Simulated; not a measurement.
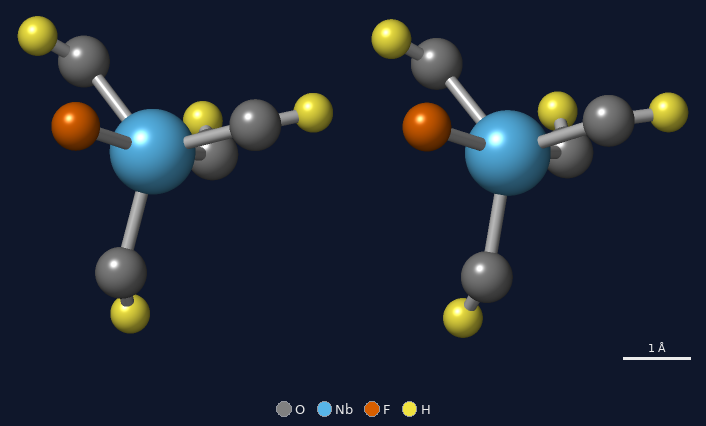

Two geometries of NbH₄O₄F, drawn at one scale. One is the start of a relaxation, the other its converged end. A ball-and-stick model, seen face on.

Method: RKS PBE0-D4/def2-TZVP. (force threshold 0.005 eV/Å; at most 150 steps)

> Which of the two is the end point?

The left one is the relaxed one. The start comes from PBE-D4/def2-SVP. The largest move after the best rigid fit is that of an H atom, 0.32 Å. Largest moves by element: H 0.32 Å, O 0.20 Å, F 0.05 Å, Nb 0.04 Å. Among the contacts that change: Nb–O 1.951 → 1.929 Å, F–Nb 1.910 → 1.890 Å, Nb–O 1.919 → 1.899 Å, Nb–O 1.904 → 1.887 Å. Among the angles between lasting bonds that change: Nb–O–H 133.4° → 126.9°, Nb–O–H 127.1° → 130.9°, O–Nb–O 126.0° → 122.5°. Among other motions, groups turn about Nb–O by about 45°. After 9 accepted moves (10 points after the start) the energy has fallen by 0.056 eV. The largest force component goes from 0.76 to 0.0049 eV/Å. The line search rejected the trial step at point 6 of the run, counted from 0. The run took 54 s on 4 threads of Arm Neoverse V2, with other jobs on the host.
